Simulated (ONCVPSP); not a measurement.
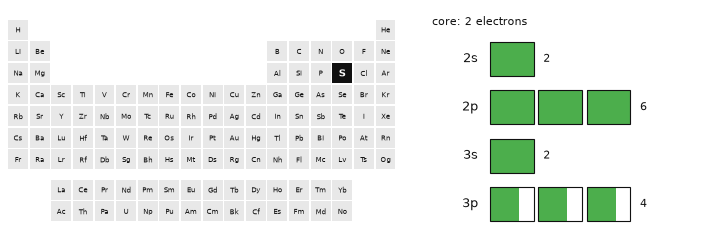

**Figure 1.** Left, the place of sulfur in the periodic table; right, the valence shells of the reference configuration: a box for each of the 2l + 1 orbitals, shaded by the share of the shell that is filled, with the electron count at the right.

S: pseudopotential generation

Sulfur (S, Z = 16), core [He], reference valence 2s2 2p6 3s2 3p4, valence charge 14. Computed at this level: ONCV potential, PBE, scalar-relativistic, made with ONCVPSP 4.0.1.

Input file:
```
# ATOM AND REFERENCE CONFIGURATION
# atsym  z   nc   nv     iexc    psfile
  S 16.00    1    4        4      upf
#
#   n    l    f
    1    0    2.00
    2    0    2.00
    2    1    6.00
    3    0    2.00
    3    1    4.00
#
# PSEUDOPOTENTIAL AND OPTIMIZATION
# lmax
    2
#
#   l,   rc,      ep,       ncon, nbas, qcut
    0    1.06    0.00    5    9   14.80
    1    0.70    0.00    3    7   16.00
    2    0.65    0.42    3    7   12.60
#
# LOCAL POTENTIAL
# lloc, lpopt,  rc(5),   dvloc0
    4    5    0.45    4.00
#
# VANDERBILT-KLEINMAN-BYLANDER PROJECTORs
# l, nproj, debl
    0    2    1.50
    1    2    2.90
    2    2    3.90
#
# MODEL CORE CHARGE
# icmod, fcfact, rcfact
    0    0.00    0.00
#
# LOG DERIVATIVE ANALYSIS
# epsh1, epsh2, depsh
   -9.00    5.00    0.04
#
# OUTPUT GRID
# rlmax, drl
    6.00    0.01
#
# TEST CONFIGURATIONS
# ncnf
    4
# nvcnf
#   n    l    f
    4
    2    0    2.00
    2    1    6.00
    3    0    2.00
    3    1    3.00
#
    4
    2    0    2.00
    2    1    6.00
    3    0    2.00
    3    1    2.00
#
    4
    2    0    2.00
    2    1    6.00
    3    0    2.00
    3    1    1.00
#
    4
    2    0    2.00
    2    1    6.00
    3    0    0.00
    3    1    6.00
#
```

Command:
```bash
oncvpsp.x < S.dat > S.out
```

The program's output (extracts):
```
ONCVPSP  (Optimized Norm-Conservinng Vanderbilt PSeudopotential)
scalar-relativistic version 4.0.1

#   n    l    f        energy (Ha)
    1    0    2.00    -8.8416530E+01
    2    0    2.00    -7.7801439E+00
    2    1    6.00    -5.7514782E+00
    3    0    2.00    -6.3416348E-01
    3    1    4.00    -2.5756665E-01

Reference configufation results
  iterations    24
  all-electron total energy (Ha)   -3.99045897D+02

Begin loop to  construct optimized pseudo wave functions
and semi-local pseudopoentials for all angular momenta

Calculating optimized projector #   1

 for l=   0

    Fraction of norm inside rc  0.986980
    Optimizing pswf for qcut=  14.80 a_B^-1,  ecut= 109.59 Ha
    Residual kinetic energy error=  2.53D-08 Ha

    Energy error per electron        Cutoff
         Ha          eV             Ha
         0.01000     0.27211       33.53
         0.00100     0.02721       42.42
         0.00010     0.00272       50.29
         0.00001     0.00027       79.51

Calculating optimized projector #   2

 for l=   0

    Fraction of norm inside rc  0.139194
    Optimizing pswf for qcut=  14.80 a_B^-1,  ecut= 109.59 Ha
    Residual kinetic energy error=  5.43D-07 Ha

    Energy error per electron        Cutoff
         Ha          eV             Ha
         0.01000     0.27211       26.61
         0.00100     0.02721       36.69
         0.00010     0.00272       75.72
         0.00001     0.00027       92.96

Calculating optimized projector #   1

 for l=   1

    Fraction of norm inside rc  0.879105
    Optimizing pswf for qcut=  15.99 a_B^-1,  ecut= 127.79 Ha
    Residual kinetic energy error=  4.94D-04 Ha

    Energy error per electron        Cutoff
         Ha          eV             Ha
         0.01000     0.27211      104.01
         0.00100     0.02721      121.09
         0.00010     0.00272      335.50

Calculating optimized projector #   2

 for l=   1

    Fraction of norm inside rc  0.030856
    Optimizing pswf for qcut=  15.99 a_B^-1,  ecut= 127.79 Ha
    Residual kinetic energy error=  1.65D-04 Ha

    Energy error per electron        Cutoff
         Ha          eV             Ha
         0.01000     0.27211       87.97
         0.00100     0.02721      112.02
         0.00010     0.00272      134.44
         0.00001     0.00027      350.39

   Wellstate for l =  2  n =  3
     eigenvalue =   0.4200
     asymptotic potential =   0.9200
     half-point radius =  3.4033

   Wellstate for l =  2  n =  4
     eigenvalue =   4.3200
     asymptotic potential =   4.8200
     half-point radius =  1.7522

Calculating optimized projector #   1

 for l=   2

    Fraction of norm inside rc  0.013755
    Optimizing pswf for qcut=  12.63 a_B^-1,  ecut=  79.71 Ha
    Residual kinetic energy error=  1.69D-04 Ha

    Energy error per electron        Cutoff
         Ha          eV             Ha
         0.01000     0.27211       30.99
         0.00100     0.02721       58.14
         0.00010     0.00272       89.02
         0.00001     0.00027      408.19

Calculating optimized projector #   2

 for l=   2

    Fraction of norm inside rc  0.066737
    Optimizing pswf for qcut=  12.63 a_B^-1,  ecut=  79.71 Ha
    Residual kinetic energy error=  1.59D-03 Ha

    Energy error per electron        Cutoff
         Ha          eV             Ha
         0.01000     0.27211       58.61
         0.00100     0.02721       85.10
         0.00010     0.00272      229.17
         0.00001     0.00027      619.50

Construct Vanderbilt / Kleinmman-Bylander projectors

B matrix Hermiticity error, ll=   0
   1   2    1.1557E-03

  Orthonormal projector coefficients  1.9204E+01  3.1660E+00

B matrix Hermiticity error, ll=   1
   1   2    7.1233E-04

  Orthonormal projector coefficients -1.4434E+01 -5.7463E+00

B matrix Hermiticity error, ll=   2
   1   2    6.8767E-05

  Orthonormal projector coefficients -3.8737E+01 -5.3573E+00

Pseudoatom total energy -149.839466

Diagnostic tests using Vanderbilt-Kleinman-Bylander pseudopotentials
  1 or more projectors used as specified by nproj input data

   l    rcore       rmatch      e in        delta e   norm test  slope test

   0   1.0610318   1.0932470  -7.7801439   0.0000260   1.0002891   1.0002352
   0   1.0610318   1.0932470  -0.6341635   0.0000087   1.0000406   1.0000230

   1   0.7022112   0.7235318  -5.7514782  -0.0003587   1.0001921   1.0001958
   1   0.7022112   0.7235318  -0.2575667   0.0000427   1.0001767   1.0001704

   2   0.6535698   0.6734136   0.4200000  -0.0007001   1.0002395   1.0002395
   2   0.6535698   0.6734136   4.3200000  -0.0006002   1.0003445   1.0003445

 Testing for bound ghosts
   n   l    E NL Schr. Eq   E Basis Diag.   E Cutoff

   1   0       -7.780118       -7.780112    312.09
   2   0       -0.634155       -0.565403    312.09

   2   1       -5.751837       -5.751066    452.09
   3   1       -0.257524        0.611926    452.09

 Testing for highly-localized positive-energy ghosts
       l    <radius>/rc     E Basis Diag.   E Cutoff

Test configuration 0

   n   l     f        eae           eps        diff
   1   0  2.0000  -88.41652986
   2   0  2.0000   -7.78014389   -7.78011785    2.60D-05
   2   1  6.0000   -5.75147815   -5.75183688   -3.59D-04
   3   0  2.0000   -0.63416348   -0.63415481    8.67D-06
   3   1  4.0000   -0.25756665   -0.25752394    4.27D-05

    Total energies and differences
      AE_ref= -3.99045897D+02  AE_tst= -3.99045897D+02  dif=  0.00D+00
      PS_ref= -1.49839466D+02  PS_tst= -1.49839466D+02  dif=  1.14D-13
      PSP excitation error= -1.14D-13

Test configuration 1

   n   l     f        eae           eps        diff
   1   0  2.0000  -88.85691563
   2   0  2.0000   -8.21160838   -8.21150116    1.07D-04
   2   1  6.0000   -6.18387562   -6.18315970    7.16D-04
   3   0  2.0000   -1.01539259   -1.01538917    3.42D-06
   3   1  3.0000   -0.61723853   -0.61713591    1.03D-04

    Total energies and differences
      AE_ref= -3.99045897D+02  AE_tst= -3.98613400D+02  dif=  4.32D-01
      PS_ref= -1.49839466D+02  PS_tst= -1.49407006D+02  dif=  4.32D-01
      PSP excitation error=  3.75D-05

Test configuration 2

   n   l     f        eae           eps        diff
   1   0  2.0000  -89.38912480
   2   0  2.0000   -8.72563029   -8.72551287    1.17D-04
   2   1  6.0000   -6.69971000   -6.69709890    2.61D-03
   3   0  2.0000   -1.44776377   -1.44775818    5.58D-06
   3   1  2.0000   -1.02822291   -1.02797504    2.48D-04

    Total energies and differences
      AE_ref= -3.99045897D+02  AE_tst= -3.97794495D+02  dif=  1.25D+00
      PS_ref= -1.49839466D+02  PS_tst= -1.48588214D+02  dif=  1.25D+00
      PSP excitation error=  1.50D-04

Test configuration 3

   n   l     f        eae           eps        diff
   1   0  2.0000  -90.00433218
   2   0  2.0000   -9.31180095   -9.31172470    7.62D-05
   2   1  6.0000   -7.28871568   -7.28323985    5.48D-03
   3   0  2.0000   -1.91986780   -1.91982403    4.38D-05
   3   1  1.0000   -1.48007002   -1.47952659    5.43D-04

    Total energies and differences
      AE_ref= -3.99045897D+02  AE_tst= -3.96543479D+02  dif=  2.50D+00
      PS_ref= -1.49839466D+02  PS_tst= -1.47337503D+02  dif=  2.50D+00
      PSP excitation error=  4.55D-04

Test configuration 4

   n   l     f        eae           eps        diff
   1   0  2.0000  -88.52172130
   2   0  2.0000   -7.88343995   -7.88678302   -3.34D-03
   2   1  6.0000   -5.85369650   -5.85935131   -5.65D-03
   3   1  6.0000   -0.29678468   -0.29679881   -1.41D-05

    Total energies and differences
      AE_ref= -3.99045897D+02  AE_tst= -3.98283720D+02  dif=  7.62D-01
      PS_ref= -1.49839466D+02  PS_tst= -1.49077282D+02  dif=  7.62D-01
      PSP excitation error= -7.55D-06
```

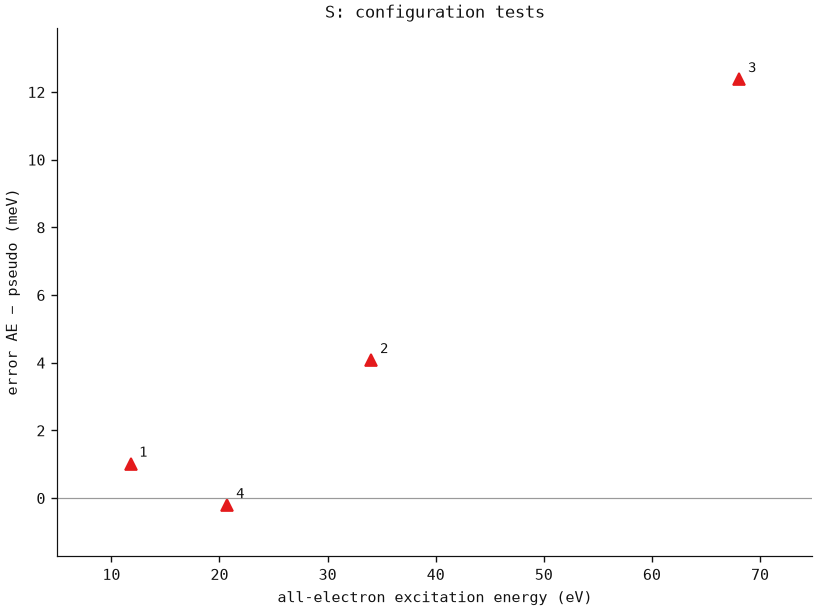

**Figure 2.** Errors, all-electron minus pseudo, of the energies of valence configurations relative to the unpolarised reference 2s2 2p6 3s2 3p4. Points: 1 = 2s2 2p6 3s2 3p3; 2 = 2s2 2p6 3s2 3p2; 3 = 2s2 2p6 3s2 3p1; 4 = 2s2 2p6 3s0 3p6.

- Worst configuration: 2s2 2p6 3s2 3p1 (charge +3): the error is +12 meV on an all-electron energy of +68.09 eV relative to the reference, or 0.018 %.
- Errors in meV: 2s2 2p6 3s2 3p3: +1.0; 2s2 2p6 3s2 3p2: +4.1; 2s2 2p6 3s2 3p1: +12; 2s2 2p6 3s0 3p6: -0.2.
- Configurations within 10 meV and within 50 meV: 3 and 4 of 4.

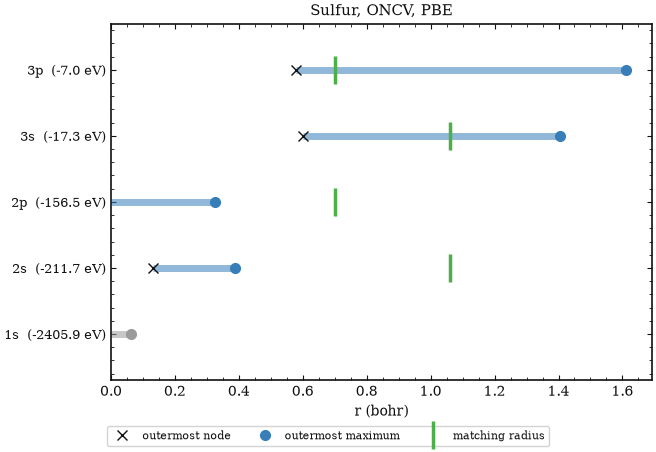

**Figure 3.** Outer shells of the all-electron reference atom: each bar runs from the outermost node (or the nucleus) to the outermost maximum of u(r); the tick is the radius chosen for the pseudo-wave. Shells without a tick have no pseudo-wave of their own. Levels, nodes and maxima are from ld1.x, scalar-relativistic.

- Radii against the shells: 2s: 1.06 bohr, outside the maximum; 2p: 0.70 bohr, outside the maximum; 3s: 1.06 bohr, between node and maximum; 3p: 0.70 bohr, between node and maximum.

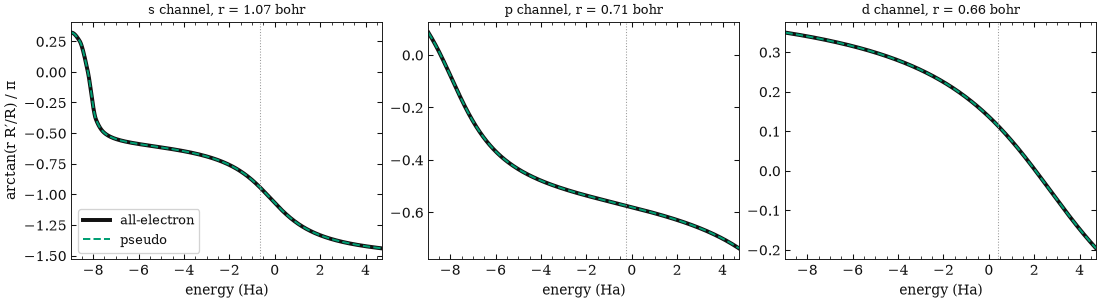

**Figure 4.** Unwrapped phase arctan(r R′/R) in units of π against energy, all-electron (solid) and pseudo (dashed); the pseudo phase is matched to the all-electron one at the reference energy. Here R(r) is the radial function. The dotted line marks the reference energy of the channel. Not drawn: f: not judged.

- Poles, where the radial function vanishes at the test radius: s: all-electron at -7.5 Ha, pseudo at -7.5 Ha; p: all-electron at -3.4 Ha, pseudo at -3.4 Ha; d: all-electron at no energy in the range, pseudo at no energy in the range.
- Range over which the phases agree within 0.05 rad: s: over the whole range drawn; p: over the whole range drawn; d: over the whole range drawn.
- Ghost states: the plot shows none: the two phases stay within 0.01 rad of each other in all channels drawn. The separate test gives: no bound ghost flagged; no localised positive-energy state flagged.

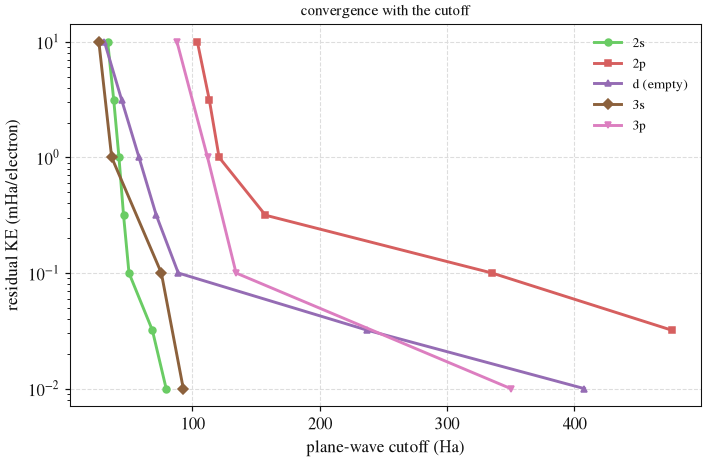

**Figure 5.** Residual kinetic energy of the pseudo-waves (the first of each channel, and further valence shells) beyond the plane-wave cutoff, as the generator prints it.

- Cutoffs for the occupied states: 121 Ha for 1 mHa and 336 Ha for 0.1 mHa per electron. The first is set by 2p.
- Cutoffs for 1 mHa per electron: 2p: 121 Ha; 3p: 112 Ha; d (empty): 58 Ha; 2s: 42 Ha; 3s: 37 Ha.

Summary:

- outcome: generated
- cutoffs needed: 121 Ha and 336 Ha (the cutoffs at which the residual kinetic energy of the hardest occupied pseudo-wave falls to 1 and 0.1 mHa per electron)
- ghost test: no bound ghost flagged; no localised positive-energy state flagged
- largest excitation error: +12 meV (all-electron minus pseudo) for 2s2 2p6 3s2 3p1, out of 4 test configurations
- range over which the phases arctan(r R′/R) at the test radius agree within 0.05 rad (a looser test near the poles than one of phase shifts): s: over the whole range computed; p: over the whole range computed; d: over the whole range computed; f: not judged, local potential alone
- hardware: 1 CPU thread, shared host
- wall time: 3.7 s
